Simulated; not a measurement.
# GaH5Se: vertical and adiabatic energies of changing the electron count in Python

A script is to give vertical and adiabatic energies of changing the electron count; the system is GaH5Se. SMILES: [GaH3-][SeH2+].

Program: an electronic-structure code through its Python package. Level of theory: r2SCAN+D4/def2-SVP. These are calculated values, not measurements.

## Step 1: Starting point

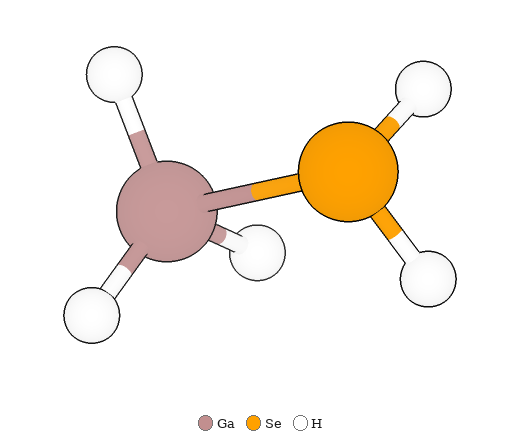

The structure that the script starts from, seen from a chosen angle (gallium pink, selenium orange, hydrogen white).

No structure file is read: the coordinates are typed or built in the script.

## Step 2: The script

adiabatic.py

```python
"""How GaH5Se relaxes after losing an electron."""

from dataclasses import dataclass
import itertools

import dft as az
from ase.data import atomic_numbers, covalent_radii
import numpy as np


@dataclass(frozen=True)
class RunConfig:
    basis: str = "def2-SVP"
    xc: str = "r2scan"
    dispersion: str = "d4"
    charge: int = 1


opts = RunConfig()

GEOMETRY = """
Ga   -0.77946   -0.66048   -0.50348
Se    0.80966    0.55822    1.23766
H    -0.45453   -2.12247   -0.13654
H    -2.10688   -0.03893   -0.01810
H    -0.11529   -0.05800   -1.76742
H     2.04663    0.43342    0.48972
H     0.59987    1.88824    0.69816
"""

system = az.Crystal.molecule()
for line in GEOMETRY.strip().splitlines():
    symbol, *xyz = line.split()
    system = system.atom(symbol, [float(v) for v in xyz])

setup = (
    system.calculation()
    .basis(gaussian=opts.basis)
    .functional(opts.xc, dispersion=opts.dispersion)
)
symbols = [site.symbol for site in system.cartesian_sites]
start = np.array([site.position_ang for site in system.cartesian_sites], dtype=float)
data = setup.relax(force_tolerance=0.01).run().report
end = np.array(data["positions_ang"])

minimum = az.Crystal.molecule()
for symbol, place in zip(symbols, end):
    minimum = minimum.atom(symbol, place.tolist())
ion = (
    minimum.calculation()
    .basis(gaussian=opts.basis)
    .functional(opts.xc, dispersion=opts.dispersion)
    .charge(opts.charge)
    .spin("collinear", total=1)
)
vertical = ion.run().report
settled = ion.relax(force_tolerance=0.01, max_steps=80).run().report
print(f"vertical ionisation energy   {vertical['free_energy_ev'] - data['free_energy_ev']:.3f} eV")
print(f"adiabatic, no zero point     {settled['free_energy_ev'] - data['free_energy_ev']:.3f} eV")
print(f"relaxation energy of the ion {vertical['free_energy_ev'] - settled['free_energy_ev']:.3f} eV")
ionised = np.array(settled["positions_ang"])
# pairs closer than 1.2 times the sum of covalent radii, before or after
radius = [covalent_radii[atomic_numbers[s]] for s in symbols]
span = lambda where, i, j: np.linalg.norm(where[i] - where[j])
bonded = [(i, j) for i, j in itertools.combinations(range(len(symbols)), 2) if min(span(end, i, j), span(ionised, i, j)) < 1.2 * (radius[i] + radius[j])]
print("pair        before    after (A)")
for i, j in bonded:
    print(f"{symbols[i]}{i}-{symbols[j]}{j}".ljust(10), f"{span(end, i, j):8.4f} {span(ionised, i, j):8.4f}")
```

## Step 3: Launch

Command:

```
$ python adiabatic.py
```

Standard output:

```text
vertical ionisation energy   9.936 eV
adiabatic, no zero point     9.111 eV
relaxation energy of the ion 0.826 eV
pair        before    after (A)
Ga0-Se1      2.7115   2.5463
Ga0-H2       1.5699   1.6614
Ga0-H3       1.5700   1.5284
Ga0-H4       1.5700   1.6441
Se1-H5       1.4716   1.4761
Se1-H6       1.4716   1.4760
```

It took 5.3 min on 1 thread of Arm Neoverse V1, shared host; peak memory 0.32 GiB.

## Step 4: The engine's runs

One row for each of the 3 runs:

| run | kind of run | system | unpaired or total moment | energy (eV) | <S²> | SCF cycles in all | CPU time (s) |
| --- | --- | --- | --- | --- | --- | --- | --- |
| 1 | relaxation | GaH5Se | not set | -117793.4070 | 0.00 | 68 | 41 |
| 2 | single point | GaH5Se, charge +1 | 1 | -117783.4706 | 0.76 | 74 | 58 |
| 3 | relaxation | GaH5Se, charge +1 | 1 | -117784.2963 | 0.76 | 198 | 220 |

Totals carry meaning only in balanced differences at one level of theory.

## Step 5: How the relaxation of run 1 went

Relaxation path:

| step | E - E(step 1) (eV) | largest force component (eV/Å) |
| --- | --- | --- |
| 1 | 0.0000 | 0.5512 |
| 2 | -0.0343 | 0.0766 |
| 3 | -0.0363 | 0.0391 |
| 4 | -0.0366 | 0.0194 |
| 5 | -0.0373 | 0.0056 |
| 6 | -0.0375 | 0.0251 |
| 7 | -0.0375 | 0.0128 |
| 8 | -0.0376 | 0.0009 |

Step 1 is the start.

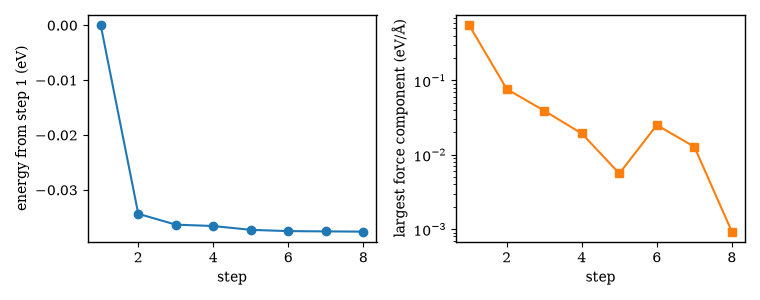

Energy and largest force along the relaxation.

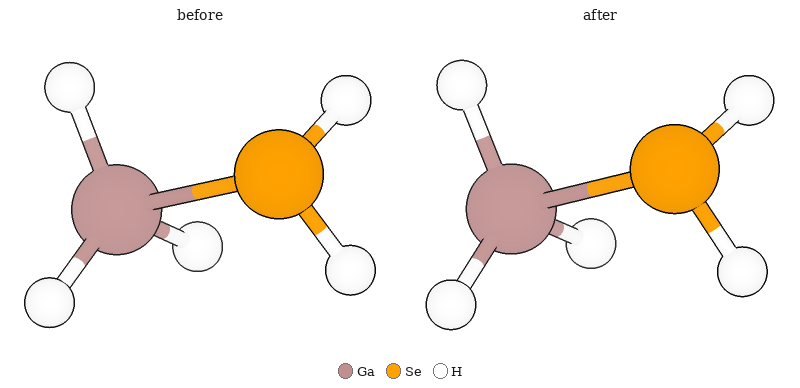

The structure before (left) and after (right) the relaxation, drawn at the same scale.

Before: Bond lengths: Ga1–Se2 2.654 Å, Ga1–H3 1.542 Å, Ga1–H4 1.544 Å, Ga1–H5 1.550 Å, Se2–H6 1.451 Å, Se2–H7 1.451 Å. Angles: Ga1–Se2–H6 97.6°, Ga1–Se2–H7 95.2°, H6–Se2–H7 90.6°, Se2–Ga1–H3 98.8°, Se2–Ga1–H4 97.1°, Se2–Ga1–H5 95.7°, H3–Ga1–H4 119.2°, H3–Ga1–H5 118.2°, H4–Ga1–H5 117.9°.

After: Bond lengths: Ga1–Se2 2.711 Å, Ga1–H3 1.570 Å, Ga1–H4 1.570 Å, Ga1–H5 1.570 Å, Se2–H6 1.472 Å, Se2–H7 1.472 Å. Angles: Ga1–Se2–H6 96.7°, Ga1–Se2–H7 96.6°, H6–Se2–H7 91.4°, Se2–Ga1–H3 94.8°, Se2–Ga1–H4 94.7°, Se2–Ga1–H5 98.0°, H3–Ga1–H4 118.9°, H3–Ga1–H5 119.0°, H4–Ga1–H5 119.0°.

## Step 6: How the relaxation of run 3 went

The steps of the relaxation:

| step | E - E(step 1) (eV) | largest force component (eV/Å) |
| --- | --- | --- |
| 1 | 0.0000 | 1.0025 |
| 2 | -0.3746 | 0.8482 |
| 3 | -0.5665 | 0.4067 |
| 4 | -0.6771 | 0.4015 |
| 5 | -0.7387 | 0.3298 |
| 6 | -0.7747 | 0.1612 |
| 7 | -0.8088 | 0.1443 |
| 8 | -0.8185 | 0.1210 |
| 9 | -0.8228 | 0.0466 |
| 10 | -0.8234 | 0.0416 |
| 11 | -0.8243 | 0.0475 |
| 12 | -0.8248 | 0.0498 |
| 13 | -0.8252 | 0.0577 |
| 14 | -0.8254 | 0.0460 |
| 15 | -0.8256 | 0.0253 |
| 16 | -0.8256 | 0.0126 |
| 17 | -0.8257 | 0.0073 |

Step 1 is the start.

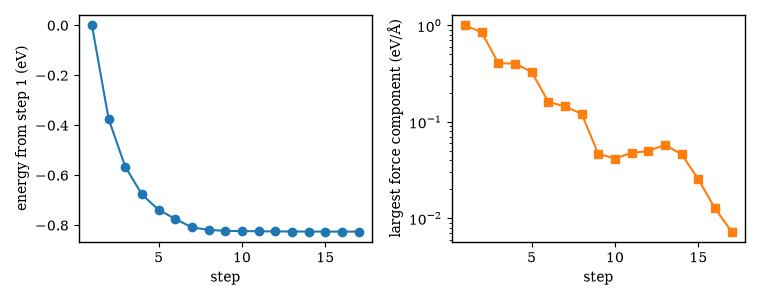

Energy and largest force along the relaxation.

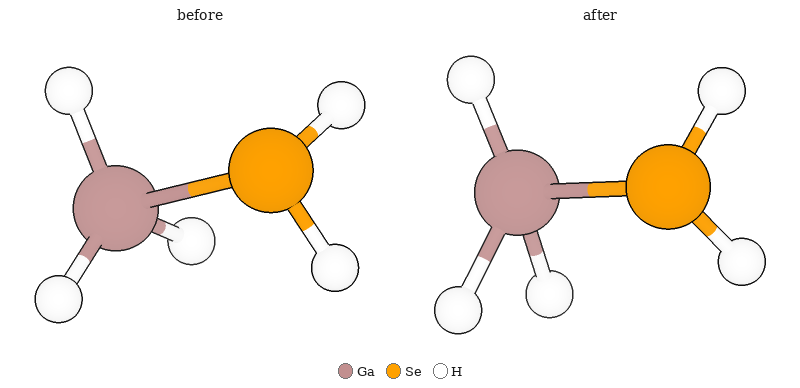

Before and after, at one scale.

Before: Bond lengths: Ga1–Se2 2.711 Å, Ga1–H3 1.570 Å, Ga1–H4 1.570 Å, Ga1–H5 1.570 Å, Se2–H6 1.472 Å, Se2–H7 1.472 Å. Angles: Ga1–Se2–H6 96.7°, Ga1–Se2–H7 96.6°, H6–Se2–H7 91.4°, Se2–Ga1–H3 94.8°, Se2–Ga1–H4 94.7°, Se2–Ga1–H5 98.0°, H3–Ga1–H4 118.9°, H3–Ga1–H5 119.0°, H4–Ga1–H5 119.0°.

After: Bond lengths: Ga1–Se2 2.546 Å, Ga1–H3 1.661 Å, Ga1–H4 1.528 Å, Ga1–H5 1.644 Å, Se2–H6 1.476 Å, Se2–H7 1.476 Å. Angles: Ga1–Se2–H6 96.9°, Ga1–Se2–H7 95.5°, H6–Se2–H7 92.8°, Se2–Ga1–H3 102.9°, Se2–Ga1–H4 110.0°, Se2–Ga1–H5 104.2°, H3–Ga1–H4 131.7°, H3–Ga1–H5 62.9°, H4–Ga1–H5 135.5°.

## Step 7: Summary of results

| quantity | value |
| --- | --- |
| vertical ionisation energy | 9.936 eV |
| adiabatic ionisation energy, no zero point | 9.111 eV |
| runs compared | 3 |

What this shows: The ionisation energy is a difference of two total energies at the neutral geometry; letting the ion relax lowers it by 0.82 eV. In CPU time, run 3 cost about 5.3 times as much as run 1. Run 1: The relaxation took 7 moves; the largest shift is 0.106 Å. Run 3: The relaxation took 16 moves; the largest shift is 0.819 Å, of atom 5 (H). So large a move can change the bonding: the results belong to the relaxed structure. The energies are electronic: no zero-point or thermal terms, and the basis set is short of its limit. The product may relax into another structure. The relaxation finds the nearest minimum, so the adiabatic value is an upper bound.
